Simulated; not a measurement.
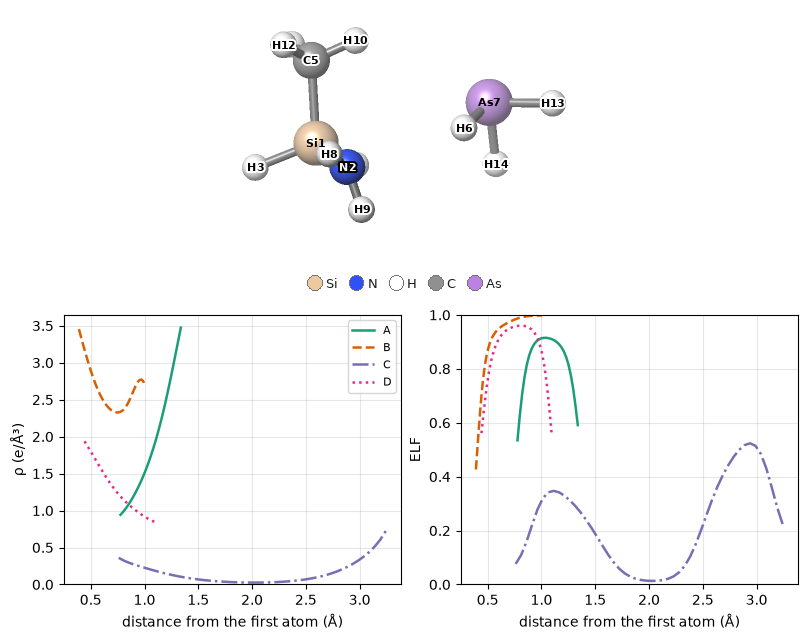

Figure 1: CH7NSi···AsH3. Total electron density and electron localisation function along straight lines between neighbouring atoms. The curves leave out the atomic cores. The structure is drawn too.

The reactant side of a reaction path; geometry: PBE0-D4/def2-TZVP.

The calculation used RKS PBE0-D4/def2-TZVPP.

Input file:

```
crystal:
  periodic: [false, false, false]
  atoms:
    - {symbol: Si, position_ang: [-0.348612, -0.869519, 0.994444]}
    - {symbol: N, position_ang: [0.810923, 0.294319, 1.523652]}
    - {symbol: H, position_ang: [-0.740292, -1.875628, 2.030530]}
    - {symbol: H, position_ang: [0.296875, -1.623851, -0.116151]}
    - {symbol: C, position_ang: [-1.887926, 0.011640, 0.424978]}
    - {symbol: H, position_ang: [1.379382, 1.051622, -1.214855]}
    - {symbol: As, position_ang: [0.945521, 0.540363, -2.579008]}
    - {symbol: H, position_ang: [0.546527, 0.968961, 2.224692]}
    - {symbol: H, position_ang: [1.765571, 0.003330, 1.664549]}
    - {symbol: H, position_ang: [-1.666955, 0.690020, -0.401657]}
    - {symbol: H, position_ang: [-2.638127, -0.708460, 0.088894]}
    - {symbol: H, position_ang: [-2.328975, 0.593002, 1.239418]}
    - {symbol: H, position_ang: [1.879749, 1.492587, -3.312920]}
    - {symbol: H, position_ang: [1.986437, -0.568285, -2.566667]}
basis:
  gaussian: {orbitals: def2-TZVPP}
hamiltonian: {xc: pbe0, dispersion: d4}
output: {orbitals: {seedname: orbitals}}
```

Launched as:

```sh
dft run in.yaml --threads 8 --pin off --events-out ev --progress --plain --max-ram 19148MiB
```

**Which curve belongs to which contact (C–Si, N–H, Si–As and Si–N)? The first atom named is at distance zero.**

Curve A: Si–N (1.73 Å): ρ is about 1.1 e/Å³ halfway; the ELF peaks at about 0.90 between the atoms; a polar covalent bond. Curve B: N–H (1.01 Å): ρ at the midpoint is about 2.9 e/Å³; the ELF climbs to about 1 towards the hydrogen, as it does in any bond to H (a covalent bond by its length). Curve C: Si1···As7 (4.05 Å): the density falls to about 0.03 e/Å³ on the way; the ELF dips to about 0 between them: a non-bonded, intermolecular contact. Curve D: C–Si (1.86 Å): ρ at the midpoint is about 0.99 e/Å³; the ELF peaks at about 0.95 between the atoms: a shared electron pair.

Run time: the PBE0-D4/def2-TZVPP run behind this (14 atoms in its input) took 2.3 s (wall time) on 8 threads of Arm Neoverse V2. The host was shared, and the program was a development build.
